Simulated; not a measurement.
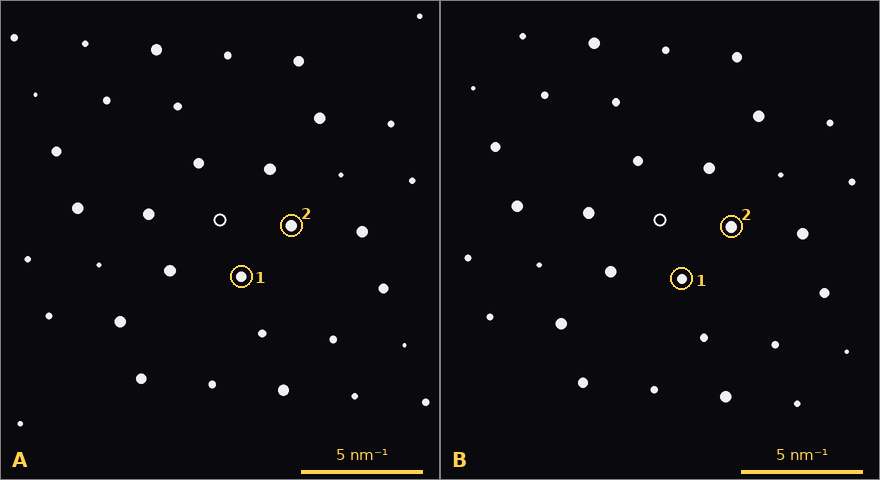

Kinematic electron diffraction patterns (200 kV, B = 0.5 Å², same scale) along [111] of the run's own cell, for the start and the end of one relaxation of YSb with the program, DFT PBE, scalar-relativistic, plane waves, PAW. k mesh 8×8×6. The start is a generated model structure, and the relaxation ends in the nearest stationary point of its symmetry, not necessarily the ground state. Spot 1 is -1 1 0 and spot 2 is -1 0 1 in both.

Start structure:

```
CELL_PARAMETERS angstrom
4.59704 0.00000 0.00000
-2.29852 3.98116 0.00000
0.00000 0.00000 6.40715
ATOMIC_POSITIONS crystal
Y 0.33333 0.66667 0.25000
Y 0.66667 0.33333 0.75000
Sb 0.00000 0.00000 0.00000
Sb 0.00000 0.00000 0.50000
```

### Which pattern belongs to the start structure, and which to the relaxed one?

A is the start: its cell gives d(1) = 3.981 Å, d(2) = 3.382 Å and an angle of 64.9°. B is the relaxed structure, with d(1) = 3.839 Å (-3.6 %), d(2) = 3.366 Å (-0.5 %) and 64.0°.

### What did the relaxation do to the structure and the energy?

The volume changed by +1.6 % to 29.77 Å³ an atom; the fractional coordinates hardly changed; the space group stayed P6_3/mmc (No. 194); the free energy fell by 17 meV an atom. Relaxed cell: a = 4.433 Å, b = 4.433 Å, c = 6.999 Å, α = 90.00°, β = 90.00°, γ = 120.00°.

Time and hardware: the PBE cell relaxation behind this (4 atoms in its input) took 59 s of wall time on 2 threads of Arm Neoverse V2, with a peak memory of 0.45 GiB. Command: `dft run input.yaml --threads 2 --pin off --max-ram 2662MiB --backend cpu --events-out ev --progress --plain --runs-dir out`. The host was shared with other jobs. The program was a development build.
